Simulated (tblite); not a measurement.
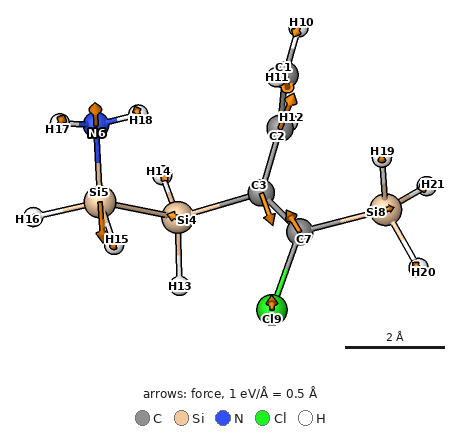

Starting geometry of C₄H₁₂ClNSi₃ with the computed forces as orange arrows. A ball-and-stick model, seen at a tilt.

These are results of tblite, GFN2-xTB geometry optimisation, gas phase, not measurements. 

What follows when this structure is relaxed?

It isn't relaxed: the largest force vector, on C2, is 2.03 eV/Å. The final displacements have little in common with the starting forces (cosine between the two patterns 0.02). After 254 geometry steps the energy has fallen by 0.459 eV. H18 moves most after the best rigid fit: 1.52 Å. Largest moves by element: H 1.52 Å, N 1.15 Å, Cl 0.69 Å, Si 0.50 Å, C 0.48 Å. Near-neighbour distances that change, for instance: Si4–Cl9 3.362 → 3.134 Å, Si8–H21 1.496 → 1.460 Å, C1–C2 1.355 → 1.326 Å, Si5–N6 1.697 → 1.725 Å. Bond angles that change, for instance: Si5–N6–H17 109.0° → 119.0°, N6–Si5–H15 104.8° → 114.5°, Si5–N6–H18 109.7° → 118.6°. Among other motions, groups turn about Si4–Si5 by about 60°, C7–Si8 by about 30°.

Time and hardware: the GFN2-xTB geometry optimisation behind this (21 atoms in its input) took 3.3 s (wall time) on one thread of Arm Neoverse V1, with a peak memory of 0.18 GiB. The host was shared with other jobs.
